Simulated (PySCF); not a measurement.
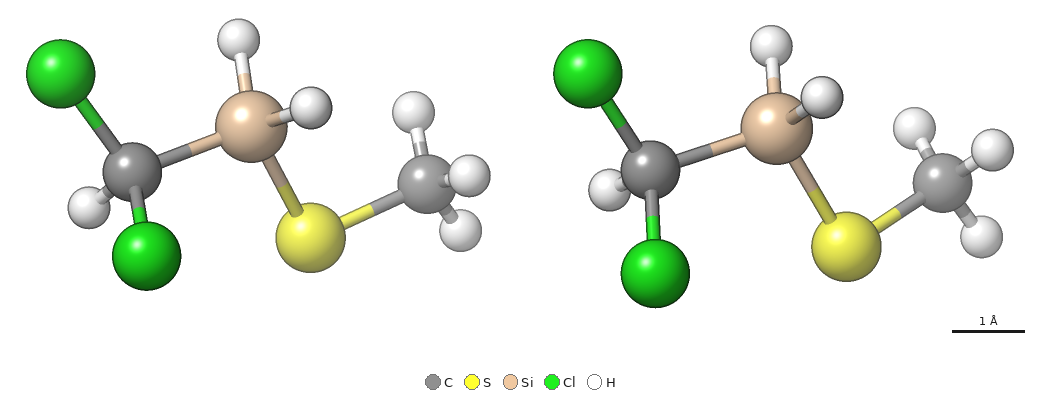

Two geometries of C$_{2}$H$_{6}$Cl$_{2}$SSi, drawn at one scale. One is the start of a relaxation, the other its converged end. Style: ball-and-stick. Shown at a tilt.

These are results of PySCF 2.14.0, density-fitted response routines, PBE0-D3(BJ)/def2-SVP geometry optimisation, gas phase, not measurements. 

Which of the two is the end point?

Answer. The right one is the relaxed one. The start comes from GFN2-xTB. Its atoms were then displaced at random by about 0.01 Å. The largest move after the best rigid fit is that of the S atom, 0.46 Å. By element the largest moves are S 0.46 Å, H 0.44 Å, Cl 0.43 Å, Si 0.15 Å, C 0.08 Å. Among the contacts that change: C–Si 1.862 → 1.902 Å, C–H 1.067 → 1.099 Å, H–Si 1.464 → 1.494 Å, C–S 1.845 → 1.825 Å. Bond angles that change, for instance: Si–C–H 117.3° → 112.7°, H–C–H 112.6° → 108.5°, Cl–C–Cl 108.4° → 112.2°. Among other motions, groups turn about S–Si by about 20°. The energy falls by 0.140 eV in 13 geometry steps.

The PBE0-D3(BJ)/def2-SVP geometry optimisation behind this (12 atoms in its input) took 1.9 min of wall time on one thread of Arm Neoverse V1, with a peak memory of 0.55 GiB. The host was shared with other jobs, which can slow a run.
